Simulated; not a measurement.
# The 1T-ZrS2 bilayer (AA) between two gates, part 2 of 3

Aim: screening and gap of the neutral 1T-ZrS2 bilayer (AA) between oppositely charged gates.

Plane-wave DFT, PBE-D3(BJ), built-in PAW (set soft_1); PAW set soft_1 (the session's first sound run).

So far. Step 2 (Relaxation): The lattice constant a goes from 3.680 to 3.641 Å.

### 3. Gated layer, displacement field 0

The slab is cut off from its images along the normal. Two sheets of opposite charge stand for the gates, so the stack stays neutral in a displacement field; barriers ahead of the sheets keep electrons from leaking to them. The uncharged case sets the zero.

The cell differs from the one that the last finished run ended in (c 49.602 → 47.969 Å).

The input, input.yaml:

```yaml
crystal:
  lattice:
    - [3.6411284177, 0.0, 0.0]
    - [-1.8205642088, 3.1533097082, 0.0]
    - [0.0, 0.0, 47.9689829985]
  atoms:
    - { symbol: S, position: [0.6666666667, 0.3333333333, 0.4096397041] }
    - { symbol: Zr, position: [0.0, 0.0, 0.4401151272] }
    - { symbol: S, position: [0.3333333333, 0.6666666667, 0.4705339701] }
    - { symbol: S, position: [0.6666666667, 0.3333333333, 0.5294660299] }
    - { symbol: Zr, position: [0.0, 0.0, 0.5598848728] }
    - { symbol: S, position: [0.3333333333, 0.6666666667, 0.5903602959] }
  periodic: [true, true, false]
  symmetry: { detect: true }
kpoints:
  mp_grid: { grid: [24, 24, 1] }
  band_path:
    path: [[0, 0, 0], [0.5, 0, 0], [0.33333333, 0.33333333, 0], [0, 0, 0]]
    npoints: 16
hamiltonian:
  xc: pbe
  dispersion: d3bj
  pseudopotentials: { kind: paw, paw: { folder: soft_1 } }
scf:
  occupations: { method: fermi_dirac, width: 0.02585 }
  convergence: { dr2_threshold: 1.0e-10 }
output:
  forces: true
  eigenvalues: true
  dos: { projected: true, e_range: [-3, 3], de: 0.01 }
  write_potential: true
  write_density: true
  volumetric_format: npy
  elf: true
external_charges:
  - { charge: 0, barrier: 10, axis: 3, height: 31.819, sigma: 0.25 }
  - { charge: 0, barrier: 10, axis: 3, height: 16.15, sigma: 0.25 }
```

Started as:

```console
> dft run input.yaml --threads 4 --pin off --max-ram 8192MiB --backend cpu --events-out ev --progress --plain --runs-dir out
```

Numbers of over 12 decimals in the logs are rounded to 6 here.

Output:

```text
[...]
Crystal: 6 atoms, lattice volume = 550.761 Å³
Basis set: ecut = 420 eV, 10625 PW (Γ), exchange–correlation on 50×50×648 points (8 copies of the dense FFT grid, shifted against one another)
Bands: 30, of which v1, the nominal top of the filled ones, is band 24 counted from 1 (23 counted from 0)
Symmetry: 12 space group operations
[...]
k-points: 61 of 576
[...]
SCF iter   1: F=—  HF=-11988.664457 eV  |F-HF|=—  |Δ(HF+E_count)|=         —  Δρ=2.49e-2  dr2=5.41e0  ethr=3.10e-3  ⟨swp⟩=16.4  Hψ=16344  notcnv=0
[...]
SCF iter  14: F=-11987.074838 eV  HF=-11987.074838 eV  |F-HF|=9.82e-11  |Δ(HF+E_count)|=  8.00e-11  Δρ=3.42e-8  dr2=1.46e-11  ethr=1.00e-12  ⟨swp⟩=23.4  Hψ=17521  notcnv=0
SCF 1 converged in 14 iterations: F = -11987.074838 eV  dr2 = 1.46e-11
[...]
NSCF: frozen V_eff on 49 k-points
WARN: The output density's exchange-correlation potential varies sharply where the density is thin. Do not read a vacuum level from v_tot or v_xc, or from such a field of the output density. On a cell that repeats whose density bears no net charge and no dipole along the vacuum's axis use v_es (v_loc + v_h of the components); under efield.dipole_correction with no amplitude use v_es + v_field, which holds any externa [...]
SCF converged after 14 iterations
Free energy (F): -11987.074838 eV
[...]
Internal energy: -11987.074838 eV  (E = F + TS)
E sigma→0 (E₀):  -11987.074838 eV
Fermi energy:    -5.872446 eV
[...]
--- Forces (eV/Å), atoms and charges each counted from 1 ---
  atom   1  S     -0.00000000    -0.00000000     0.00422122
  atom   2  Zr     0.00000000     0.00000000     0.00340880
  atom   3  S      0.00000000     0.00000000    -0.00111509
  atom   4  S     -0.00000000    -0.00000000     0.00111509
  atom   5  Zr    -0.00000000    -0.00000000    -0.00340880
  atom   6  S      0.00000000     0.00000000    -0.00422122
  external charge   1     0.00000000     0.00000000     0.00383972
  external charge   2     0.00000000     0.00000000    -0.00383997
  max |Σ_I F_I| component, the external charges' with the atoms': 2.53e-7 eV/Å
--- Band table (eV; the first three rows and the last of 61) ---
  k-point 0: bands = [... 20 lower, -6.4602, -6.4602, -6.3635, -6.3635, -4.7201, -4.7201, -4.6955, -4.6955, ... 2 higher]
  k-point 1: bands = [... 20 lower, -6.5708, -6.5210, -6.4936, -6.4192, -4.6935, -4.6640, -4.6518, -4.6241, ... 2 higher]
  k-point 2: bands = [... 20 lower, -6.8352, -6.6723, -6.5885, -6.5611, -4.6585, -4.6241, -4.4709, -4.4439, ... 2 higher]
  k-point 60: bands = [... 20 lower, -8.1797, -8.1617, -8.1617, -7.8249, -3.9693, -3.9057, -3.3293, -3.3293, ... 2 higher]
```

The job ended after 49 s (4 threads of Arm Neoverse V2, shared host; peak memory 1.5 GiB).

This step gave:

```
gap on the k-mesh                                                                   : 1.010 eV
gap along the path                                                                  : 1.010 eV
smallest direct gap along the path                                                  : 1.643 eV
gap, the smaller of path and mesh                                                   : 1.010 eV
potential beyond the upper barrier and gate, less the barrier, from the Fermi level : 5.872 eV
```

Running mean over a fixed 2.5 Å (it still follows the layers) of the planar mean; beyond a gate it holds the 10 eV model barrier. The electron's electrostatic potential energy less the Fermi level by z:

```
z (Å)  electron's electrostatic potential energy less the Fermi level (eV)
  5.0                                                                 15.9
  7.5                                                                 15.9
 10.0                                                                 15.9
 12.5                                                                 15.9
 15.0                                                                 15.2
 17.5                                                                 5.82
 20.0                                                                -6.30
 22.5                                                                -4.46
 25.0                                                                -1.53
 27.5                                                                -8.44
 30.0                                                                 4.60
 32.5                                                                 13.6
 35.0                                                                 15.9
 37.5                                                                 15.9
 40.0                                                                 15.9
 42.5                                                                 15.9
```

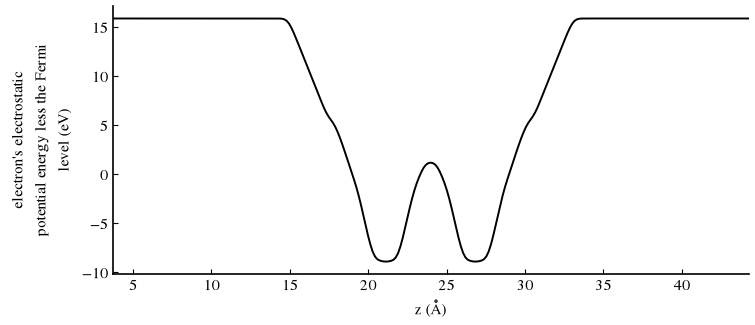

Electron's electrostatic potential energy less the Fermi level, plotted against z.

The density of states has structure finer than the step of the table below, so its rows give means over 0.2 eV, whole bins alone (the curve runs from -3 to 1.9 eV). Peaks (eV: height): -2.98: 17.0, -2.94: 16.4, -2.83: 14.5, -2.59: 14.1, -1.42: 8.60, -1.13: 8.80, -0.68: 11.0.

Table of density of states by energy, zero at the Fermi level of the run, which the smearing sets inside the gap; means over each step:

| energy (eV) | density of states (states/eV a cell) |
| --- | --- |
| -2.8 | 9.56 |
| -2.6 | 9.72 |
| -2.4 | 5.71 |
| -2.2 | 3.20 |
| -2.0 | 4.57 |
| -1.8 | 6.26 |
| -1.6 | 6.78 |
| -1.4 | 6.46 |
| -1.2 | 4.95 |
| -1.0 | 2.73 |
| -0.8 | 2.25 |
| -0.6 | 1.82 |
| -0.4 | 0.00354 |
| -0.2 | 0 |
| 0.0 | 0 |
| 0.2 | 0 |
| 0.4 | 0 |
| 0.6 | 1.33 |
| 0.8 | 2.61 |
| 1.0 | 3.06 |
| 1.2 | 5.02 |
| 1.4 | 4.67 |
| 1.6 | 3.56 |
| 1.8 | 3.11 |

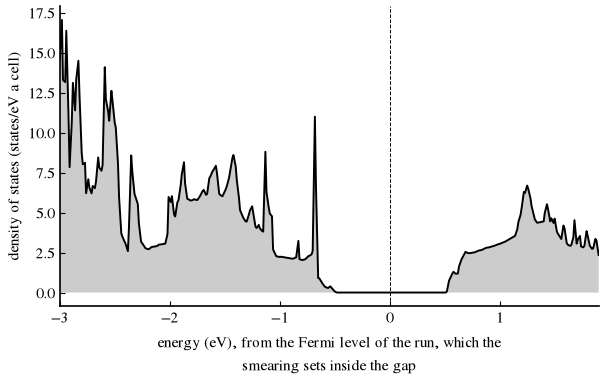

Density of states against energy.

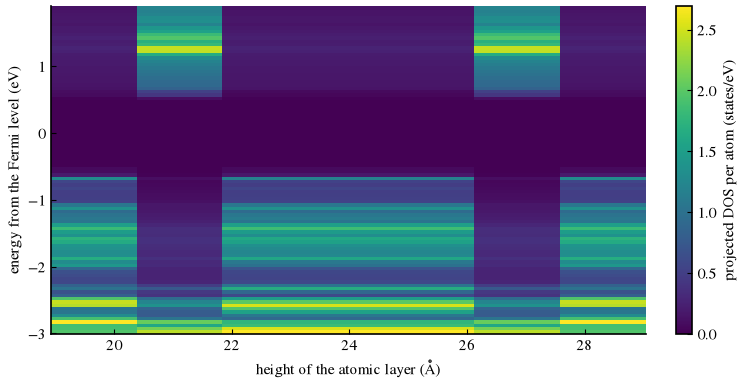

Projected DOS per atom over height of the atomic layer and energy from the Fermi level. Layers: S Zr S S Zr S from below.

Electronic bands along the path, in eV, zero at the Fermi level of the run, which the smearing sets inside the gap:

| point | band 21 | band 22 | band 23 | band 24 | band 25 | band 26 | band 27 | band 28 |
| --- | --- | --- | --- | --- | --- | --- | --- | --- |
| Γ | -0.59 | -0.59 | -0.49 | -0.49 | 1.15 | 1.15 | 1.18 | 1.18 |
| M | -2.02 | -1.55 | -1.40 | -1.37 | 0.52 | 0.62 | 2.94 | 2.95 |
| K | -2.31 | -2.29 | -2.29 | -1.95 | 1.90 | 1.97 | 2.54 | 2.54 |
| Γ | -0.59 | -0.59 | -0.49 | -0.49 | 1.15 | 1.15 | 1.18 | 1.18 |

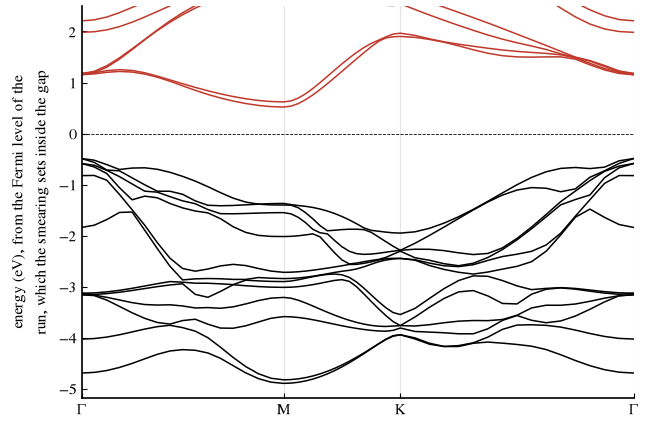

Electronic bands along the path; lines of filled and empty bands in two colours.

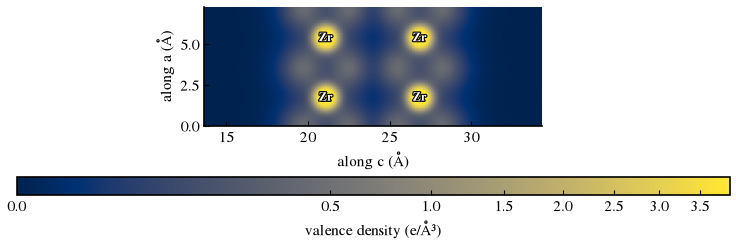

Valence density in the ca plane at fractional y = 0.000, with atoms of Zr within 0.2 Å of it. It is the smooth field of the valence electrons, not physical close to the nuclei. The map starts off the cell's origin, so that atoms lie inside it. The colour scale is stretched toward low values. The far vacuum is left out of the map.

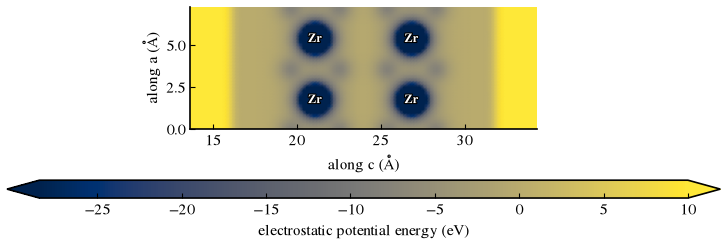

Electrostatic potential energy in the ca plane at fractional y = 0.000, with atoms of Zr within 0.2 Å of it. With pseudopotentials it is smooth inside the atoms' cores, unlike the true potential. The map starts off the cell's origin, so that atoms lie inside it. The far vacuum is left out of the map.

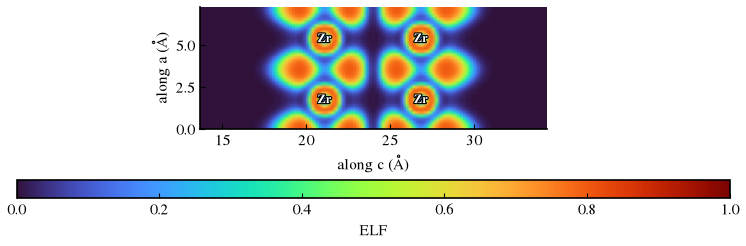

ELF in the ca plane at fractional y = 0.000, with atoms of Zr within 0.2 Å of it. It is the smooth field of the valence electrons, not physical close to the nuclei. The map starts off the cell's origin, so that atoms lie inside it. The far vacuum is left out of the map.

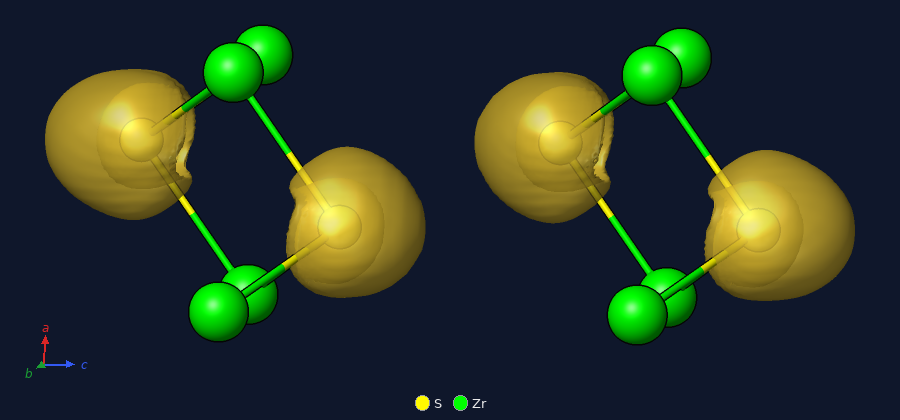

Surface of ELF = 0.83.

The gap, the smaller of path and mesh, is 1.010 eV.

### 4. Gated layer, displacement field 0.905 V/nm

input.yaml: that of step 3 with these lines changed.

```diff
@@ -29,3 +29,2 @@
   eigenvalues: true
-  dos: { projected: true, e_range: [-3, 3], de: 0.01 }
   write_potential: true
@@ -33,5 +32,6 @@
   volumetric_format: npy
-  elf: true
 external_charges:
   - { charge: 0, barrier: 10, axis: 3, height: 31.819, sigma: 0.25 }
+  - { charge: -0.005741, axis: 3, height: 33.319, sigma: 0.5 }
   - { charge: 0, barrier: 10, axis: 3, height: 16.15, sigma: 0.25 }
+  - { charge: 0.005741, axis: 3, height: 14.65, sigma: 0.5 }
```

Output:

```text
[...]
Crystal: 6 atoms, lattice volume = 550.761 Å³
Basis set: ecut = 420 eV, 10625 PW (Γ), exchange–correlation on 50×50×648 points (8 copies of the dense FFT grid, shifted against one another)
Bands: 30, of which v1, the nominal top of the filled ones, is band 24 counted from 1 (23 counted from 0)
Symmetry: 6 space group operations
k-points: 61 of 576 (time reversal used)
[...]
SCF iter   1: F=—  HF=-11988.662859 eV  |F-HF|=—  |Δ(HF+E_count)|=         —  Δρ=2.49e-2  dr2=5.41e0  ethr=3.10e-3  ⟨swp⟩=16.5  Hψ=16496  notcnv=0
[...]
SCF iter  15: F=-11987.072613 eV  HF=-11987.072613 eV  |F-HF|=8.91e-11  |Δ(HF+E_count)|=  1.75e-10  Δρ=4.53e-8  dr2=2.59e-11  ethr=1.00e-12  ⟨swp⟩=25.9  Hψ=17648  notcnv=0
SCF 1 converged in 15 iterations: F = -11987.072613 eV  dr2 = 2.59e-11
[...]
SCF converged after 15 iterations
Free energy (F): -11987.072613 eV
[...]
Internal energy: -11987.072613 eV  (E = F + TS)
E sigma→0 (E₀):  -11987.072613 eV
Fermi energy:    -5.872573 eV
[...]
--- Forces (eV/Å), atoms and charges each counted from 1 ---
  atom   1  S     -0.00000000    -0.00000000    -0.01383177
  atom   2  Zr     0.00000000     0.00000000     0.03655319
  atom   3  S      0.00000000     0.00000000    -0.01602348
  atom   4  S     -0.00000000    -0.00000000    -0.01428314
  atom   5  Zr     0.00000000     0.00000000     0.02986028
  atom   6  S      0.00000000     0.00000000    -0.02183489
  external charge   1     0.00000000     0.00000000     0.00362746
  external charge   2     0.00000000     0.00000000    -0.00025979
  external charge   3     0.00000000     0.00000000    -0.00406638
  external charge   4     0.00000000     0.00000000     0.00025963
  max |Σ_I F_I| component, the external charges' with the atoms': 1.12e-6 eV/Å
--- Band table (eV; the first three rows and the last of 61) ---
  k-point 0: bands = [... 20 lower, -6.4767, -6.4767, -6.3478, -6.3478, -4.7519, -4.7519, -4.6644, -4.6644, ... 2 higher]
  k-point 1: bands = [... 20 lower, -6.5856, -6.5368, -6.4770, -6.4041, -4.7235, -4.6825, -4.6346, -4.5941, ... 2 higher]
  k-point 2: bands = [... 20 lower, -6.8240, -6.6870, -6.5864, -6.5470, -4.6871, -4.5962, -4.5019, -4.4136, ... 2 higher]
  k-point 60: bands = [... 20 lower, -8.1848, -8.1632, -8.1411, -7.8203, -3.9905, -3.8851, -3.3440, -3.3317, ... 2 higher]
```

Run time: 49 s. Hardware: 4 threads; peak memory 1.2 GiB.

This step gave:

| Quantity | Value |
| --- | --- |
| gap on the k-mesh | 0.9791 eV |
| gap along the path | 0.9791 eV |
| smallest direct gap along the path | 1.596 eV |
| gap, the smaller of path and mesh | 0.9791 eV |
| potential beyond the upper barrier and gate, less the barrier, from the Fermi level | 6.285 eV |

The electronic bands at the labelled points (eV, zero at the Fermi level of the run, which the smearing sets inside the gap):

```
point  band 21  band 22  band 23  band 24  band 25  band 26  band 27  band 28
    Γ    -0.60    -0.60    -0.48    -0.48     1.12     1.12     1.21     1.21
    M    -2.02    -1.56    -1.40    -1.36     0.50     0.63     2.90     2.99
    K    -2.31    -2.29    -2.27    -1.95     1.88     1.99     2.53     2.54
    Γ    -0.60    -0.60    -0.48    -0.48     1.12     1.12     1.21     1.21
```

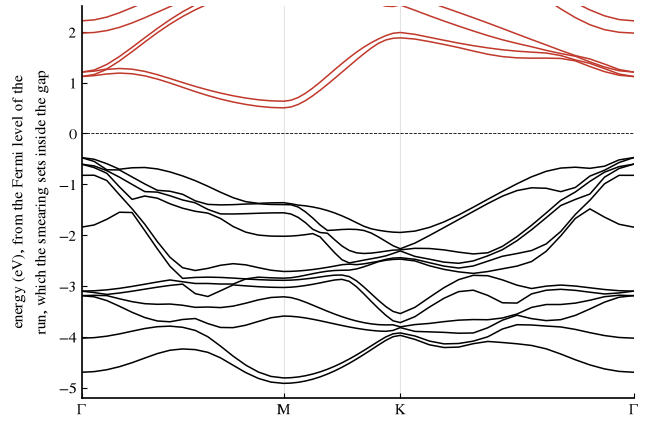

Electronic bands along the path; lines of filled and empty bands in two colours.

The gap, the smaller of path and mesh, is 0.979 eV.

### 5. Gated layer, displacement field 1.81 V/nm

input.yaml: that of step 4 with these lines changed.

```diff
@@ -34,4 +34,4 @@
   - { charge: 0, barrier: 10, axis: 3, height: 31.819, sigma: 0.25 }
-  - { charge: -0.005741, axis: 3, height: 33.319, sigma: 0.5 }
+  - { charge: -0.011482, axis: 3, height: 33.319, sigma: 0.5 }
   - { charge: 0, barrier: 10, axis: 3, height: 16.15, sigma: 0.25 }
-  - { charge: 0.005741, axis: 3, height: 14.65, sigma: 0.5 }
+  - { charge: 0.011482, axis: 3, height: 14.65, sigma: 0.5 }
```

Output:

```text
[...]
Crystal: 6 atoms, lattice volume = 550.761 Å³
Basis set: ecut = 420 eV, 10625 PW (Γ), exchange–correlation on 50×50×648 points (8 copies of the dense FFT grid, shifted against one another)
Bands: 30, of which v1, the nominal top of the filled ones, is band 24 counted from 1 (23 counted from 0)
Symmetry: 6 space group operations
k-points: 61 of 576 (time reversal used)
[...]
--- Band table (eV; the first three rows and the last of 61) ---
  k-point 0: bands = [... 20 lower, -6.5112, -6.5112, -6.3154, -6.3154, -4.7938, -4.7938, -4.6244, -4.6244, ... 2 higher]
  k-point 1: bands = [... 20 lower, -6.6114, -6.5706, -6.4444, -6.3724, -4.7652, -4.7242, -4.5949, -4.5542, ... 2 higher]
  k-point 2: bands = [... 20 lower, -6.7980, -6.7197, -6.5805, -6.5165, -4.7283, -4.5569, -4.5437, -4.3737, ... 2 higher]
  k-point 60: bands = [... 20 lower, -8.1994, -8.1510, -8.1060, -7.8071, -4.0285, -3.8491, -3.3704, -3.3509, ... 2 higher]
[key lines of the parts left out:]
SCF converged after 16 iterations
Free energy (F): -11987.065941 eV
Fermi energy:    -5.873214 eV
```

The job ended after 50 s (4 threads; peak memory 1.2 GiB; 3.3 min of CPU time).

The gap, the smaller of path and mesh, is 0.913 eV.

### 6. Gated layer, displacement field 2.71 V/nm

input.yaml: that of step 5 with these lines changed.

```diff
@@ -34,4 +34,4 @@
   - { charge: 0, barrier: 10, axis: 3, height: 31.819, sigma: 0.25 }
-  - { charge: -0.011482, axis: 3, height: 33.319, sigma: 0.5 }
+  - { charge: -0.017222, axis: 3, height: 33.319, sigma: 0.5 }
   - { charge: 0, barrier: 10, axis: 3, height: 16.15, sigma: 0.25 }
-  - { charge: 0.011482, axis: 3, height: 14.65, sigma: 0.5 }
+  - { charge: 0.017222, axis: 3, height: 14.65, sigma: 0.5 }
```

Output:

```text
[...]
Crystal: 6 atoms, lattice volume = 550.761 Å³
Basis set: ecut = 420 eV, 10625 PW (Γ), exchange–correlation on 50×50×648 points (8 copies of the dense FFT grid, shifted against one another)
Bands: 30, of which v1, the nominal top of the filled ones, is band 24 counted from 1 (23 counted from 0)
Symmetry: 6 space group operations
k-points: 61 of 576 (time reversal used)
[...]
--- Band table (eV; the first three rows and the last of 61) ---
  k-point 0: bands = [... 20 lower, -6.5514, -6.5514, -6.2788, -6.2788, -4.8368, -4.8368, -4.5847, -4.5847, ... 2 higher]
  k-point 1: bands = [... 20 lower, -6.6301, -6.6105, -6.4079, -6.3361, -4.8081, -4.7672, -4.5553, -4.5146, ... 2 higher]
  k-point 2: bands = [... 20 lower, -6.7666, -6.7588, -6.5707, -6.4809, -4.7712, -4.5867, -4.5175, -4.3340, ... 2 higher]
  k-point 60: bands = [... 20 lower, -8.2217, -8.1323, -8.0639, -7.7872, -4.0700, -3.8109, -3.4034, -3.3812, ... 2 higher]
[key lines of the parts left out:]
SCF converged after 17 iterations
Free energy (F): -11987.054825 eV
Fermi energy:    -5.874524 eV
```

Wall time 52 s (4 threads); peak memory 1.2 GiB.

The electronic bands at the labelled points (eV, zero at the Fermi level of the run, which the smearing sets inside the gap):

```csv
point,band 21,band 22,band 23,band 24,band 25,band 26,band 27,band 28
Γ,-0.68,-0.68,-0.40,-0.40,1.04,1.04,1.29,1.29
M,-2.04,-1.62,-1.38,-1.31,0.43,0.70,2.82,3.07
K,-2.35,-2.26,-2.19,-1.91,1.80,2.06,2.47,2.49
Γ,-0.68,-0.68,-0.40,-0.40,1.04,1.04,1.29,1.29
```

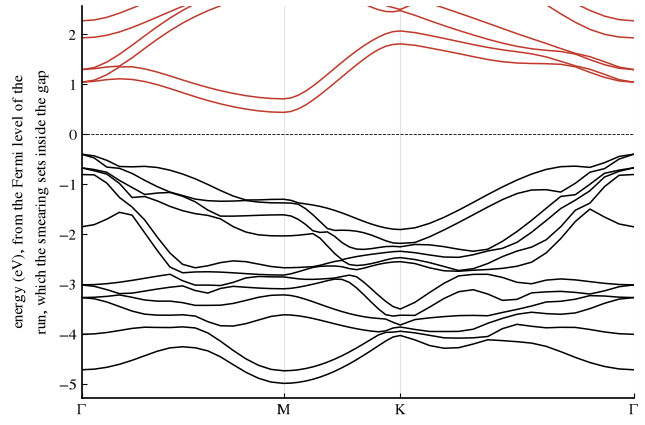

Electronic bands along the path; lines of filled and empty bands in two colours.

The gap, the smaller of path and mesh, is 0.838 eV.

[end of part 2 of 3]

[Logs are printed without paths, hosts, clocks, repeated set-up lines and the standing remarks that a program may print on its own settings, such as how far it seeks lower states.]

[Hosts, paths, dates, database ids (printed as entryN), source tags and the programs' standing remarks are cut or masked in the printed files.]

[Maps of the electrostatic potential energy from the program leave out the sawtooth potential of an applied field or a dipole correction, so their vacuum need not be flat; planar profiles and work functions include it.]
